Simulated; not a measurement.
# BiBr₃ monolayer: electron bands in an electric field

BiBr₃ monolayer; a = 7.013 Å in the plane. Computed with PBEsol (a plane-wave cutoff of 420 eV and 12 × 12 × 1 k-points). The field stands at right angles to the layer. Each panel has its zero at its own valence-band top.

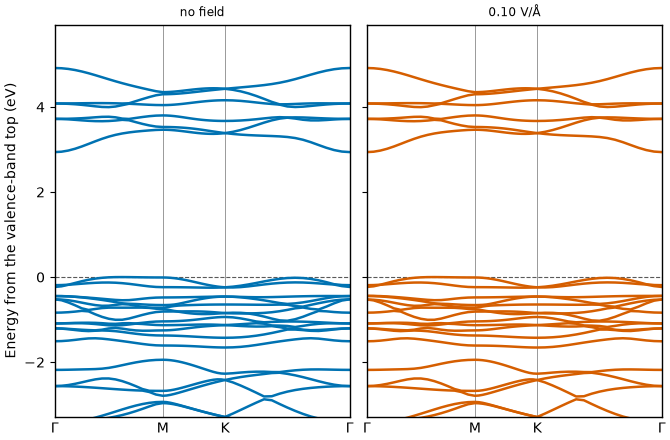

| field | gap on the path (eV) | smallest vertical gap (eV) | valence top | conduction bottom |
| --- | --- | --- | --- | --- |
| no field | 2.94 | 3.13 | between M and Γ (about 37 % of the way from M) | Γ |
| 0.10 V/Å | 2.94 | 3.13 | between M and Γ (about 37 % of the way from M) | Γ |

The gap on this path changes by less than 0.01 eV. PBEsol as a rule gives too small a gap, so the measured one is probably larger. Spin–orbit coupling is left out.

Wall times of the underlying runs (PBEsol-D3(BJ), BiBr3, 8 atoms, k-mesh 12×12×1, cutoff 420 eV), all on 4 threads of AMD EPYC 9R14 (Zen 4), shared host:

| run | wall time |
| --- | --- |
| SCF, bands and DOS | 32 s |
| SCF and bands (altered settings) | 42 s |
